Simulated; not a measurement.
# How methods differ on SiHClF (SMILES F[SiH]Cl)

SiHClF: 4 atoms, total charge 0, spin state doublet. As SMILES, `F[SiH]Cl`. The coordinates come from a GFN2-xTB relaxation.

| atom | x (Å) | y (Å) | z (Å) |
| --- | --- | --- | --- |
| F | -0.9929 | -0.3423 | 1.0625 |
| Si | -0.2049 | -0.2232 | -0.3474 |
| Cl | 1.7326 | -0.5466 | 0.0755 |
| H | -0.5348 | 1.1122 | -0.7905 |

Quantity: the energy change with the F1–Si2 bond stretched from 1.620 to 2.025 Å, in eV. The values are calculated.

```tsv
level	kind	program	value (eV)	less FCI/STO-3G	CPU time (all runs)
USVWN5/STO-3G	LDA	unnamed code	1.44	+0.17	2.5 s
U-revPBE/STO-3G	GGA	unnamed code	1.16	-0.11	4.6 s
UBLYP/STO-3G	GGA	unnamed code	1.18	-0.09	4.6 s
UBHLYP/STO-3G	global hybrid	unnamed code	1.68	+0.41	4.7 s
UCAM-B3LYP/STO-3G	range-separated hybrid	unnamed code	1.60	+0.33	5.7 s
UMP2/STO-3G	perturbation theory	unnamed code	1.94	+0.67	0.77 s
UBCCD(T)/STO-3G	coupled cluster or CI	unnamed code	1.31	+0.04	1.3 s
UCCSD/STO-3G	coupled cluster or CI	unnamed code	1.28	+0.01	1.1 s
FCI/STO-3G	exact in the basis	unnamed code	1.27	0.00	4.3 s
```

FCI/STO-3G is exact within its basis and frozen core, so for wave-function methods in that basis the difference is their error; functionals converge differently with the basis, so for them it is only a difference. The first shape isn't each level's own minimum. The values span 1.16 to 1.94 eV. Spin contamination of the reference (⟨S²⟩ at least 0.1 too high) touches UMP2/STO-3G, UBCCD(T)/STO-3G, UCCSD/STO-3G. All rows use very small basis sets, so none should be taken for the real molecule's value. In so small a basis fixed costs decide the times, and correlated methods can beat functionals. CPU times are rough (shared hosts).

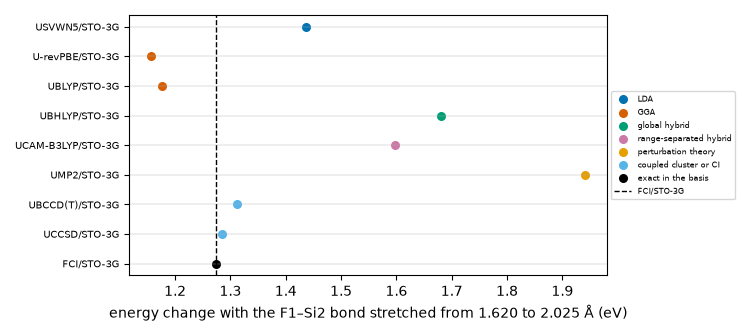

The values of the table, level by level.

Hardware for the timed runs behind this: one thread of Arm Neoverse V1. The machines were shared, and the program was a development build.
